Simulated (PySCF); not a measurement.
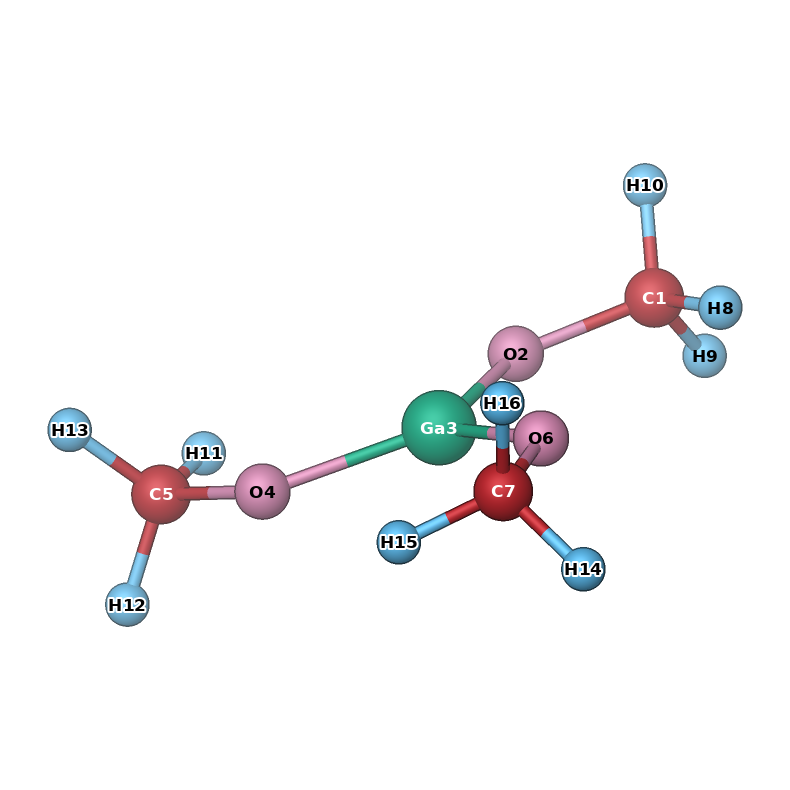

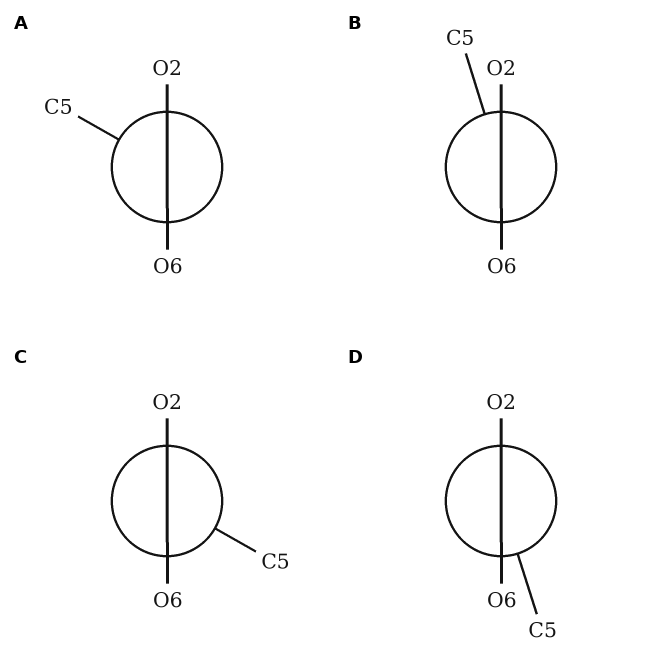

Atoms fade into the background with distance from the viewer. Bonds that would overlap in a projection are set slightly apart. The computed structure is the end point of a GFN2-xTB optimisation. No frequency run is at hand to confirm it as a minimum.

### Which Newman projection shows the view along Ga3–O4, with Ga3 in front?

B. The torsion angle O2–Ga3–O4–C5 is 0°, synperiplanar (eclipsed).

Time and hardware: the TDDFT B3LYP/def2-SVPD run behind this (16 atoms in its input) took 41 s of wall time on one thread (processor not recorded).
